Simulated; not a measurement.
# 6 CH3CN in a periodic box: molecular dynamics

Aim: see how the packed molecules move, order and perhaps react. The start is relaxed first. Runs: 300 steps of 0.5 fs under a Langevin thermostat at 300 K; 200 steps of 0.75 fs under a Langevin thermostat at 300 K. The molecules were packed at random to 0.784 g/cm³.

Program: an electronic-structure code. Level of theory: DFT PBEsol, plane waves, PAW, scalar-relativistic, no spin polarisation. These are calculated values, not measurements.

1 further run of the same task is left out (it didn't finish).

## (1) Starting point

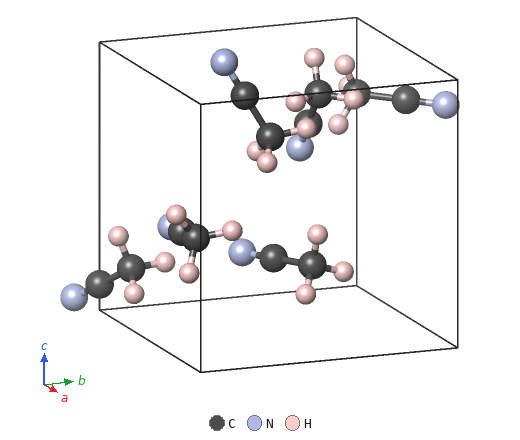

Start, viewed slightly off an axis; carbon dark grey, nitrogen light blue, hydrogen pink. Each atom of the cell is drawn once.

Its coordinates follow in the input file.

## (2) Relaxing the start

Contents of input.yaml:

```yaml
crystal:
  lattice:
    - [8.051748, 0.0, 0.0]
    - [0.0, 8.051748, 0.0]
    - [0.0, 0.0, 8.051748]
  atoms:
    - { symbol: C, position: [0.1368829, 0.9184717, 0.7390144] }
    - { symbol: C, position: [0.2260712, 1.0755118, 0.7217055] }
    - { symbol: "N", position: [0.2980133, 1.2021854, 0.7077436] }
    - { symbol: H, position: [0.1719083, 0.8337062, 0.6391772] }
    - { symbol: H, position: [0.1668301, 0.8607033, 0.857949] }
    - { symbol: H, position: [0.0031436, 0.9399234, 0.7332628] }
    - { symbol: C, position: [0.5728919, 0.5990237, 0.8673348] }
    - { symbol: C, position: [0.4556875, 0.6049152, 0.7289724] }
    - { symbol: "N", position: [0.3611465, 0.6096674, 0.6173649] }
    - { symbol: H, position: [0.6606972, 0.7019376, 0.8584796] }
    - { symbol: H, position: [0.5064517, 0.6082416, 0.9851489] }
    - { symbol: H, position: [0.6418948, 0.4823495, 0.8650569] }
    - { symbol: C, position: [0.7593129, 0.5012539, 0.2814257] }
    - { symbol: C, position: [0.6009518, 0.4127603, 0.278904] }
    - { symbol: "N", position: [0.4732125, 0.3413785, 0.2768699] }
    - { symbol: H, position: [0.7417703, 0.6294005, 0.2408036] }
    - { symbol: H, position: [0.8104327, 0.5017922, 0.4069882] }
    - { symbol: H, position: [0.8478366, 0.4408001, 0.1984297] }
    - { symbol: C, position: [0.2340704, 1.0028778, 0.193287] }
    - { symbol: C, position: [0.0895312, 0.9371561, 0.10551] }
    - { symbol: "N", position: [-0.0270588, 0.8841428, 0.0347063] }
    - { symbol: H, position: [0.3477571, 0.9696971, 0.1273035] }
    - { symbol: H, position: [0.2261514, 1.1379641, 0.2015597] }
    - { symbol: H, position: [0.2397465, 0.9516456, 0.3186764] }
    - { symbol: C, position: [0.8221299, 0.313254, 0.791567] }
    - { symbol: C, position: [0.7960735, 0.2244053, 0.9475885] }
    - { symbol: "N", position: [0.7750556, 0.152737, 1.0734405] }
    - { symbol: H, position: [0.8482052, 0.4440014, 0.8161566] }
    - { symbol: H, position: [0.9269409, 0.2596546, 0.7243269] }
    - { symbol: H, position: [0.7113339, 0.3046108, 0.7139205] }
    - { symbol: C, position: [0.8352325, 0.0176946, 0.4442315] }
    - { symbol: C, position: [0.6557616, 0.0357297, 0.4247208] }
    - { symbol: "N", position: [0.5109945, 0.0502775, 0.4089829] }
    - { symbol: H, position: [0.8627292, -0.0687673, 0.5449674] }
    - { symbol: H, position: [0.8900527, -0.0297658, 0.3296814] }
    - { symbol: H, position: [0.8912925, 0.1377111, 0.4730888] }
basis:
  ecutwfc: 420.0
kpoints:
  mp_grid: { grid: [1, 1, 1] }
hamiltonian:
  xc: pbesol
scf:
  occupations: { method: fermi_dirac, width: 0.02 }
  lower_state_search: "off"
relax:
  f_tol: 0.3
  max_steps: 15
  adjacent_minimum: "off"
```

Run with:

```sh
$ dft run input.yaml --threads 1 --pin off --max-ram 3072MiB --backend cpu --events-out ev --progress --plain --runs-dir out
```

Output (excerpt; [...] marks lines left out):

```text
Warning: RAYON_NUM_THREADS=1 ignored (pool sized by the plan → 1); use --threads N
[...]
Pseudopotentials: kind: paw
Pseudopotential: C, paw, valence charge 4, recommended cutoff 420 eV (normal), C.paw
Pseudopotential: N, paw, valence charge 5, recommended cutoff 420 eV (normal), N.paw
Pseudopotential: H, paw, valence charge 1, recommended cutoff 420 eV (normal), H.paw
Functional definition: PBEsol
[...]
Crystal: 36 atoms, lattice volume = 522.000 Å³
Basis set: ecut = 420 eV, 10251 PW (Γ), exchange–correlation on 108×108×108 points (8 copies of the dense FFT grid, shifted against one another)
Bands: 84, of which v1, the nominal top of the filled ones, is band 48 counted from 1 (47 counted from 0)
Symmetry: 1 space group operations
Space group: P1 (ITA 1), of the structure as read, at distance tolerance 8.1e-5 Å
k-points: 1
[...]
SCF iter   1: F=—  HF=-5509.351197 eV  |F-HF|=—  |Δ(HF+E_count)|=         —  Δρ=3.72e-3  dr2=1.33e-1  ethr=1.77e-3  ⟨swp⟩=6.0  Hψ=385  notcnv=0  defer=7
[...]
relax step   1: F+E_penalty+E_count = -5509.35227959 eV  Δ(F+E_penalty+E_count) = +0.000e0 eV  max|allowed force component| = 2.199e0 eV/Å  Δτ_max = 0.0000 Å  (7 SCF iters, dr2 threshold 1.00e-4 eV, accepted)
[...]
relax step   5: F+E_penalty+E_count = -5510.51705296 eV  Δ(F+E_penalty+E_count) = -1.480e-1 eV  max|allowed force component| = 2.702e-1 eV/Å  Δτ_max = 0.2000 Å  (7 SCF iters, dr2 threshold 9.53e-5 eV, accepted)
[...]
relax step   6: F+E_penalty+E_count = -5510.51705515 eV  Δ(F+E_penalty+E_count) = -2.185e-6 eV  max|allowed force component| = 2.696e-1 eV/Å  Δτ_max = 0.0000 Å  (4 SCF iters, accepted)
```

## (3) The log goes on: start relaxed

Output, continued:

```text
preconditioner: auto → Resta (q_TF=auto, 2.057 Å⁻¹)  ε∞=2.3  [insulator: Δε(μ)=6.081 eV  Ē_g=14.078 eV  σ=0.020 eV  W_gap=1.00  n_scr=80 (ndim 8)  ℏωp=15.9 eV  f_vac=0.295  D(μ)=0.00/eV (n_scr^D=0)  ε∞_Penn≈2.3]
relax step   7: F+E_penalty+E_count = -5510.61692732 eV  Δ(F+E_penalty+E_count) = -9.987e-2 eV  max|allowed force component| = 5.510e-1 eV/Å  Δτ_max = 0.1964 Å  (11 SCF iters, accepted)
preconditioner: auto → Resta (q_TF=auto, 2.057 Å⁻¹)  ε∞=2.3  [insulator: Δε(μ)=6.074 eV  Ē_g=14.070 eV  σ=0.020 eV  W_gap=1.00  n_scr=80 (ndim 8)  ℏωp=15.9 eV  f_vac=0.292  D(μ)=0.00/eV (n_scr^D=0)  ε∞_Penn≈2.3]
relax step   8: F+E_penalty+E_count = -5510.68559379 eV  Δ(F+E_penalty+E_count) = -6.867e-2 eV  max|allowed force component| = 5.500e-1 eV/Å  Δτ_max = 0.1995 Å  (7 SCF iters, dr2 threshold 1.00e-4 eV, accepted)
preconditioner: auto → Resta (q_TF=auto, 2.057 Å⁻¹)  ε∞=2.3  [insulator: Δε(μ)=6.101 eV  Ē_g=14.081 eV  σ=0.020 eV  W_gap=1.00  n_scr=80 (ndim 8)  ℏωp=15.9 eV  f_vac=0.292  D(μ)=0.00/eV (n_scr^D=0)  ε∞_Penn≈2.3]
relax step   9: F+E_penalty+E_count = -5510.75015609 eV  Δ(F+E_penalty+E_count) = -6.456e-2 eV  max|allowed force component| = 3.527e-1 eV/Å  Δτ_max = 0.1903 Å  (7 SCF iters, dr2 threshold 1.00e-4 eV, accepted)
preconditioner: auto → Resta (q_TF=auto, 2.057 Å⁻¹)  ε∞=2.3  [insulator: Δε(μ)=6.120 eV  Ē_g=14.092 eV  σ=0.020 eV  W_gap=1.00  n_scr=80 (ndim 8)  ℏωp=15.9 eV  f_vac=0.291  D(μ)=0.00/eV (n_scr^D=0)  ε∞_Penn≈2.3]
relax step  10: F+E_penalty+E_count = -5510.80523694 eV  Δ(F+E_penalty+E_count) = -5.508e-2 eV  max|allowed force component| = 3.752e-1 eV/Å  Δτ_max = 0.1959 Å  (11 SCF iters, accepted)
preconditioner: auto → Resta (q_TF=auto, 2.057 Å⁻¹)  ε∞=2.3  [insulator: Δε(μ)=6.142 eV  Ē_g=14.075 eV  σ=0.020 eV  W_gap=1.00  n_scr=80 (ndim 8)  ℏωp=15.9 eV  f_vac=0.292  D(μ)=0.00/eV (n_scr^D=0)  ε∞_Penn≈2.3]
relax step  11: F+E_penalty+E_count = -5510.84997824 eV  Δ(F+E_penalty+E_count) = -4.474e-2 eV  max|allowed force component| = 4.909e-1 eV/Å  Δτ_max = 0.1935 Å  (11 SCF iters, accepted)
preconditioner: auto → Resta (q_TF=auto, 2.057 Å⁻¹)  ε∞=2.3  [insulator: Δε(μ)=6.161 eV  Ē_g=14.074 eV  σ=0.020 eV  W_gap=1.00  n_scr=80 (ndim 8)  ℏωp=15.9 eV  f_vac=0.291  D(μ)=0.00/eV (n_scr^D=0)  ε∞_Penn≈2.3]
relax step  12: F+E_penalty+E_count = -5510.89308621 eV  Δ(F+E_penalty+E_count) = -4.311e-2 eV  max|allowed force component| = 5.820e-1 eV/Å  Δτ_max = 0.1957 Å  (7 SCF iters, dr2 threshold 1.00e-4 eV, accepted)
preconditioner: auto → Resta (q_TF=auto, 2.057 Å⁻¹)  ε∞=2.3  [insulator: Δε(μ)=6.198 eV  Ē_g=14.087 eV  σ=0.020 eV  W_gap=1.00  n_scr=80 (ndim 8)  ℏωp=15.9 eV  f_vac=0.294  D(μ)=0.00/eV (n_scr^D=0)  ε∞_Penn≈2.3]
relax step  13: F+E_penalty+E_count = -5510.94668318 eV  Δ(F+E_penalty+E_count) = -5.360e-2 eV  max|allowed force component| = 4.382e-1 eV/Å  Δτ_max = 0.1969 Å  (7 SCF iters, dr2 threshold 1.00e-4 eV, accepted)
eigensolver tolerance schedule calibrated: the retry pair's looser diagonalisation under-reported the residual by θ = 0.06 (0.11/decade); ethr = c·dr2/N_el runs at the constant in force after the calibration composes with the one it found (an armed cap, an earlier calibration), c = 8.0e-2
preconditioner: auto → Resta (q_TF=auto, 2.057 Å⁻¹)  ε∞=2.3  [insulator: Δε(μ)=6.256 eV  Ē_g=14.127 eV  σ=0.020 eV  W_gap=1.00  n_scr=80 (ndim 8)  ℏωp=15.9 eV  f_vac=0.297  D(μ)=0.00/eV (n_scr^D=0)  ε∞_Penn≈2.3]
relax step  14: F+E_penalty+E_count = -5511.00011531 eV  Δ(F+E_penalty+E_count) = -5.343e-2 eV  max|allowed force component| = 2.395e-1 eV/Å  Δτ_max = 0.1950 Å  (6 SCF iters, dr2 threshold 1.00e-4 eV, accepted)
preconditioner: auto → Resta (q_TF=auto, 2.057 Å⁻¹)  ε∞=2.3  [insulator: Δε(μ)=6.225 eV  Ē_g=14.114 eV  σ=0.020 eV  W_gap=1.00  n_scr=80 (ndim 8)  ℏωp=15.9 eV  f_vac=0.296  D(μ)=0.00/eV (n_scr^D=0)  ε∞_Penn≈2.3]
relax step  15: F+E_penalty+E_count = -5511.00014891 eV  Δ(F+E_penalty+E_count) = -3.360e-5 eV  max|allowed force component| = 2.380e-1 eV/Å  Δτ_max = 0.0000 Å  (5 SCF iters, accepted)
Free energy (F): -5511.000149 eV
Harris-Foulkes:  -5511.000149 eV  (|F-HF|=7.21e-8)
Internal energy: -5511.000149 eV  (E = F + TS)
E sigma→0 (E₀):  -5511.000149 eV
Fermi energy:    -0.640358 eV
--- Per-component energies (eV) ---
  E_band       = -838.941866
  E_kinetic    = 2073.141201
  E_local      = -6351.288743  (includes V_loc(G=0)·N_el)
  E_nonlocal   = 648.713623
  E_hartree    = 2170.390672
  E_xc         = -1063.184423
  E_vxc        = -1338.914411  (∫ρ·V_xc dr)
  E_paw        = -1890.805871  (= ΣΔE_a)
  E_vpaw       = -211.350469  (= ΣTr[D̂ρ^β])
  E_aug_tail   = -0.022914  (compensation charges beyond the density's cutoff)
  E_ewald      = -1098.365492
  E_core_change = 0.421799  (= ΣΔE_core)
  E_smearing   = -0.000000  (= −TS)
  E_closure    = 0.000000  (closes the sum)
  Σ components = -5511.000149   (vs F -5511.000149, Δ=0.00e0)
--- Forces (eV/Å), atoms counted from 1 ---
  atom   1  C     -0.06031128    -0.13414094    -0.03680732
  atom   2  C     -0.02790028     0.02992082     0.00517378
  atom   3  N     -0.00387136    -0.06497422    -0.02083663
  atom   4  H     -0.11056355     0.06587900     0.09687132
  atom   5  H     -0.00315040     0.08857170    -0.11531717
  atom   6  H      0.20018974    -0.03255804     0.04390467
  atom   7  C     -0.02353333    -0.02583630     0.02053018
  atom   8  C     -0.01749446     0.01230782    -0.00124152
  atom   9  N      0.00352223    -0.01566498     0.01224058
  atom  10  H     -0.01855303    -0.01420407     0.00239960
  atom  11  H      0.01750284     0.00350071    -0.02360175
  atom  12  H      0.00782984     0.02549012    -0.00632577
  atom  13  C      0.06039466    -0.01426536     0.15064211
  atom  14  C     -0.11484744    -0.15581211    -0.07438494
  atom  15  N      0.23799865     0.21273572     0.12200346
  atom  16  H      0.01853083    -0.05741306     0.05585659
  atom  17  H      0.03439940    -0.12429619    -0.22542338
[...]
  atom  18  H     -0.22726640     0.13760592    -0.02464872
  atom  19  C      0.02135617     0.02520997    -0.03410655
  atom  20  C     -0.03877304    -0.02987878    -0.00218157
  atom  21  N      0.06401464     0.08021822     0.02204155
  atom  22  H     -0.03969551     0.00095915     0.04341355
  atom  23  H     -0.00323362    -0.04583129    -0.01152382
  atom  24  H      0.00250914     0.00050584    -0.00953342
  atom  25  C     -0.05244091     0.05767595    -0.00697401
  atom  26  C     -0.01525535    -0.02247796     0.02628342
  atom  27  N      0.03382999     0.06849167    -0.06235432
  atom  28  H      0.00562358    -0.07540809     0.00824320
  atom  29  H     -0.01254571     0.00075833     0.00333147
  atom  30  H      0.08316164     0.01411065     0.06266128
  atom  31  C      0.04583405    -0.01810588    -0.04824012
  atom  32  C     -0.07867466    -0.03989884     0.00972386
  atom  33  N      0.11914973     0.00541166    -0.03950250
  atom  34  H     -0.07660561     0.14059251     0.00689537
  atom  35  H     -0.00276670    -0.06013681     0.11784869
  atom  36  H     -0.02851362    -0.03906369    -0.06689249
  max |Σ_I F_I| component: 1.69e-4 eV/Å
--- Relaxed structure (15 steps of the walk, 15 accepted, 0 SCFs on fresh bases) ---
  F+E_penalty+E_count = -5511.00014891 eV   max|allowed force component| = 2.380e-1 eV/Å
  atoms:
    - { symbol: C, position: [0.16096206979442843, 0.9224298589022433, 0.6997112992102645] }
    - { symbol: C, position: [0.2231215414669768, 1.0810411752226043, 0.7542683455383932] }
    - { symbol: N, position: [0.27117980285570303, 1.2093819960459538, 0.7990199511203439] }
    - { symbol: H, position: [0.24704421804239948, 0.8685926769360806, 0.6070173039523028] }
    - { symbol: H, position: [0.15108966015971215, 0.8366785654709781, 0.8065499890796226] }
    - { symbol: H, position: [0.03509537432682421, 0.9369208827818901, 0.6466512799899287] }
    - { symbol: C, position: [0.4615734195204945, 0.5450385267684382, 0.8823276000350018] }
    - { symbol: C, position: [0.4145329608845203, 0.571091692502018, 0.7115689895883704] }
    - { symbol: N, position: [0.375932844133539, 0.5930686204018422, 0.5743494261983515] }
    - { symbol: H, position: [0.5809635675038433, 0.6063259229550108, 0.9087591540869202] }
    - { symbol: H, position: [0.36591156536493336, 0.5958385714842761, 0.9661840263281517] }
    - { symbol: H, position: [0.4690041496461664, 0.4108422902817856, 0.908022755887914] }
    - { symbol: C, position: [0.7020597549004052, 0.5066427769137328, 0.31510130650851936] }
    - { symbol: C, position: [0.5767930225927183, 0.3902956361742607, 0.2597969498759791] }
    - { symbol: N, position: [0.4777576509045996, 0.2958402215915241, 0.2135185429784263] }
    - { symbol: H, position: [0.7205840224262705, 0.6048679251525225, 0.22133095746515555] }
    - { symbol: H, position: [0.6618129156813706, 0.5656137792082885, 0.4329819623564095] }
    - { symbol: H, position: [0.8225629438737295, 0.4418707081643822, 0.33128677579796323] }
    - { symbol: C, position: [0.24134633109749545, 0.9733841703791749, 0.1906260417318109] }
    - { symbol: C, position: [0.13159222142267799, 0.8438784913617295, 0.13394418214179796] }
    - { symbol: N, position: [0.04240177834115295, 0.7403846428648505, 0.08668590667653031] }
    - { symbol: H, position: [0.34120885159386194, 0.9957829081026027, 0.09967491056936098] }
    - { symbol: H, position: [0.17362714486438835, 1.0917322658052169, 0.20291224380877057] }
    - { symbol: H, position: [0.2998679652156754, 0.9410813107862983, 0.3102770210282016] }
    - { symbol: C, position: [0.9337211442134076, 0.4326950523419695, 0.81092727811561] }
    - { symbol: C, position: [0.9075266470438026, 0.31312478898448415, 0.9417627569176742] }
    - { symbol: N, position: [0.8866957037266805, 0.21729015811825797, 1.047422593358288] }
    - { symbol: H, position: [0.941713540753807, 0.5584364302814501, 0.8655857092880526] }
    - { symbol: H, position: [1.0522171251646886, 0.40469624038770524, 0.7480592372481983] }
    - { symbol: H, position: [0.8305806234304205, 0.42744086584871505, 0.7207563522690615] }
    - { symbol: C, position: [0.8166034749697675, 0.021359379259589386, 0.3923601144370765] }
    - { symbol: C, position: [0.6520672550736879, -0.008994082843277157, 0.45646924522418114] }
    - { symbol: N, position: [0.5194499377976463, -0.034135252456265426, 0.5072707604054605] }
    - { symbol: H, position: [0.8848115065438384, -0.09707064582424325, 0.3776197923125138] }
    - { symbol: H, position: [0.8115019960312679, 0.08329351957987487, 0.2692027489087351] }
    - { symbol: H, position: [0.8862208686371009, 0.10228663006403577, 0.47834328956065914] }
```

It took 43 s on 1 thread of Arm Neoverse V2, shared host; peak memory 0.46 GiB.

Relaxation path:

```csv
step,energy from step 1 (eV/cell),largest force component (eV/Å)
1,0.0000,2.1987
2,-0.6039,0.5887
3,-0.8665,0.5609
4,-1.0168,0.4161
5,-1.1648,0.2702
6,-1.1648,0.2696
7,-1.2646,0.5510
8,-1.3333,0.5500
9,-1.3979,0.3527
10,-1.4530,0.3752
11,-1.4977,0.4909
12,-1.5408,0.5820
13,-1.5944,0.4382
14,-1.6478,0.2395
15,-1.6479,0.2380
```

Step 1 is the start. Steps 6, 15 solve the same geometry again.

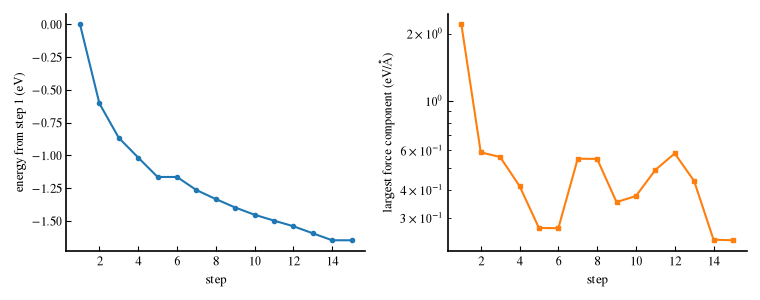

Energy and largest force along the relaxation.

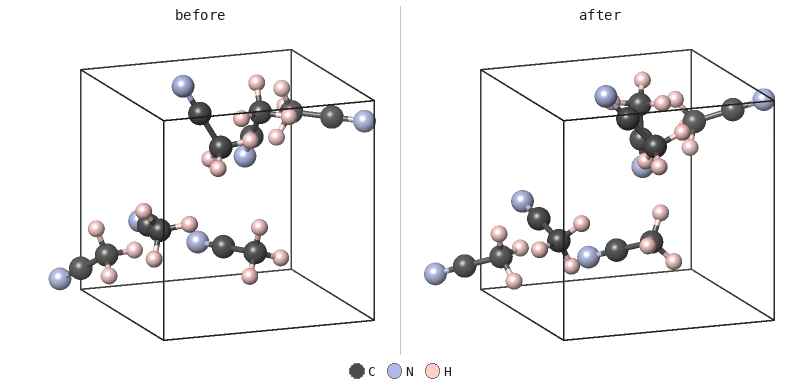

Before and after, at one scale. Each atom of the cell is drawn once.

The largest move, 1.55 Å, is shared by several atoms, H29 among them.

## (4) Run 1

300 steps of 0.5 fs under a Langevin thermostat at 300 K, from the relaxed start.

Contents of input.yaml:

```yaml
crystal:
  lattice:
    - [8.051748, 0.0, 0.0]
    - [0.0, 8.051748, 0.0]
    - [0.0, 0.0, 8.051748]
  atoms:
    - { symbol: C, position: [0.16096207, 0.92242986, 0.6997113] }
    - { symbol: C, position: [0.22312154, 1.08104118, 0.75426835] }
    - { symbol: "N", position: [0.2711798, 1.209382, 0.79901995] }
    - { symbol: H, position: [0.24704422, 0.86859268, 0.6070173] }
    - { symbol: H, position: [0.15108966, 0.83667857, 0.80654999] }
    - { symbol: H, position: [0.03509537, 0.93692088, 0.64665128] }
    - { symbol: C, position: [0.46157342, 0.54503853, 0.8823276] }
    - { symbol: C, position: [0.41453296, 0.57109169, 0.71156899] }
    - { symbol: "N", position: [0.37593284, 0.59306862, 0.57434943] }
    - { symbol: H, position: [0.58096357, 0.60632592, 0.90875915] }
    - { symbol: H, position: [0.36591157, 0.59583857, 0.96618403] }
    - { symbol: H, position: [0.46900415, 0.41084229, 0.90802276] }
    - { symbol: C, position: [0.70205975, 0.50664278, 0.31510131] }
    - { symbol: C, position: [0.57679302, 0.39029564, 0.25979695] }
    - { symbol: "N", position: [0.47775765, 0.29584022, 0.21351854] }
    - { symbol: H, position: [0.72058402, 0.60486793, 0.22133096] }
    - { symbol: H, position: [0.66181292, 0.56561378, 0.43298196] }
    - { symbol: H, position: [0.82256294, 0.44187071, 0.33128678] }
    - { symbol: C, position: [0.24134633, 0.97338417, 0.19062604] }
    - { symbol: C, position: [0.13159222, 0.84387849, 0.13394418] }
    - { symbol: "N", position: [0.04240178, 0.74038464, 0.08668591] }
    - { symbol: H, position: [0.34120885, 0.99578291, 0.09967491] }
    - { symbol: H, position: [0.17362714, 1.09173227, 0.20291224] }
    - { symbol: H, position: [0.29986797, 0.94108131, 0.31027702] }
    - { symbol: C, position: [0.93372114, 0.43269505, 0.81092728] }
    - { symbol: C, position: [0.90752665, 0.31312479, 0.94176276] }
    - { symbol: "N", position: [0.8866957, 0.21729016, 1.04742259] }
    - { symbol: H, position: [0.94171354, 0.55843643, 0.86558571] }
    - { symbol: H, position: [1.05221713, 0.40469624, 0.74805924] }
    - { symbol: H, position: [0.83058062, 0.42744087, 0.72075635] }
    - { symbol: C, position: [0.81660347, 0.02135938, 0.39236011] }
    - { symbol: C, position: [0.65206726, -0.00899408, 0.45646925] }
    - { symbol: "N", position: [0.51944994, -0.03413525, 0.50727076] }
    - { symbol: H, position: [0.88481151, -0.09707065, 0.37761979] }
    - { symbol: H, position: [0.811502, 0.08329352, 0.26920275] }
    - { symbol: H, position: [0.88622087, 0.10228663, 0.47834329] }
basis:
  ecutwfc: 420.0
kpoints:
  mp_grid: { grid: [1, 1, 1] }
hamiltonian:
  xc: pbesol
scf:
  occupations: { method: fermi_dirac, width: 0.02 }
  lower_state_search: "off"
md:
  timestep: 0.5
  n_steps: 300
  ensemble: nvt_langevin
  temperature: 300.0
  initial_velocities: maxwell_boltzmann
  seed: 668503
  friction: 0.02
```

Run with:

```sh
$ dft run input.yaml --threads 1 --pin off --max-ram 3072MiB --backend cpu --events-out ev --progress --plain --runs-dir out
```

Output (excerpt; [...] marks lines left out):

```text
Warning: md: disabling space-group detection — thermal motion breaks the input geometry's symmetry, so no spatial operation reduces the k-mesh or symmetrises the density; time reversal is kept, so that k and −k are solved as one point where they differ and the mesh holds both, and exact [...]
Warning: RAYON_NUM_THREADS=1 ignored (pool sized by the plan → 1); use --threads N
[...]
[... 3 set-up lines as earlier in the session ...]
[...]
Bands: 84, of which v1, the nominal top of the filled ones, is band 48 counted from 1 (47 counted from 0)
[... 1 set-up line as earlier in the session ...]
k-points: 1
[...]
SCF iter   1: F=—  HF=-5510.981560 eV  |F-HF|=—  |Δ(HF+E_count)|=         —  Δρ=3.52e-3  dr2=8.68e-2  ethr=1.77e-3  ⟨swp⟩=6.0  Hψ=380  notcnv=0  defer=14
[...]
md step     0: t =     0.00 fs  T =   291.7 K  F+E_penalty+E_count = -5511.00014893 eV  E_kin = 1.357230 eV  (10 SCF iters)
[...]
md step     4: t =     2.00 fs  T =   236.4 K  F+E_penalty+E_count = -5510.68231058 eV  E_kin = 1.100135 eV  (8 SCF iters)
md step     5: t =     2.50 fs  T =   217.7 K  F+E_penalty+E_count = -5510.59485662 eV  E_kin = 1.013155 eV  (6 SCF iters)
```

## (5) The log goes on: dynamics from the start

The log, continued (excerpt; [...] marks lines left out):

```text
md step     6: t =     3.00 fs  T =   214.8 K  F+E_penalty+E_count = -5510.54445922 eV  E_kin = 0.999502 eV  (6 SCF iters)
[...]
md step    23: t =    11.50 fs  T =   218.9 K  F+E_penalty+E_count = -5510.41630251 eV  E_kin = 1.018602 eV  (6 SCF iters)
[...]
md step    40: t =    20.00 fs  T =   188.5 K  F+E_penalty+E_count = -5510.24066952 eV  E_kin = 0.876994 eV  (8 SCF iters)
[...]
  atom   3  N     -0.22042344    -1.57955346    -0.48735550
  atom   4  H      0.90791213    -0.48298704    -0.32695840
  atom   5  H     -0.52830967    -1.21322879     0.62129057
  atom   6  H      0.79867537    -0.49197429     1.20106034
  atom   7  C      0.88237466     0.12823735    -1.89600763
  atom   8  C      0.60458453     0.20336723     0.82636417
[...]
--- MD trajectory: 300 steps, t = 0.0 → 150.0 fs ---
  final state: T = 238.5 K   F+E_penalty+E_count = -5509.78220348 eV   E_kin = 1.109596 eV
```

Run time: 11 min. Hardware: 1 thread of Arm Neoverse V2, shared host; peak memory 0.47 GiB.

(Continued in part 2 of 3.)
